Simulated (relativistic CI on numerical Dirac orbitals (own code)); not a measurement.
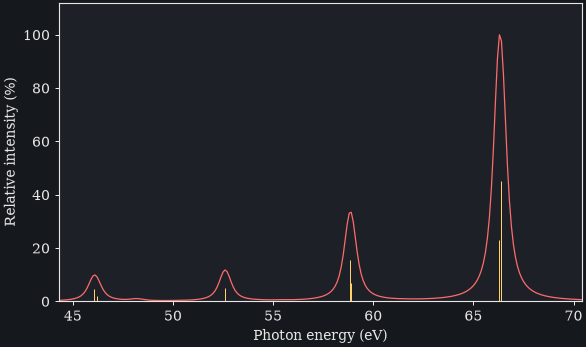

Computed core-level spectrum (absorption) of an ion of charge +7 in a field of D4h symmetry with 10Dq = 58,050, Ds = −210, Dt = 580 cm⁻¹. Sticks are the strongest transitions, on a scale of their own. Multiplet model: relativistic Dirac–Coulomb–Breit theory, one configuration a step, Slater integrals scaled by 1, 10 K, Voigt broadening (Lorentzian 0.6 eV, Gaussian 0.3 eV full widths), computed with a radial Dirac CI code.

### Which element and which edge or line is it?

O₂,₃ X-ray absorption of Re⁷⁺ (rhenium, Z = 75), initial configuration [Xe] 4f¹⁴. The main maxima lie at 46.1 eV (10), 52.6 eV (12), 58.9 eV (33) and 66.3 eV (100), heights in % of the largest; the centroid is at 62.2 eV. The ground state has S = 0.00.

Known limits: free-ion energies, so absolute edge positions are off by a few eV from solids; core and valence shell share one n, so the strongest features autoionise and are far broader and can lie several eV off in experiment.
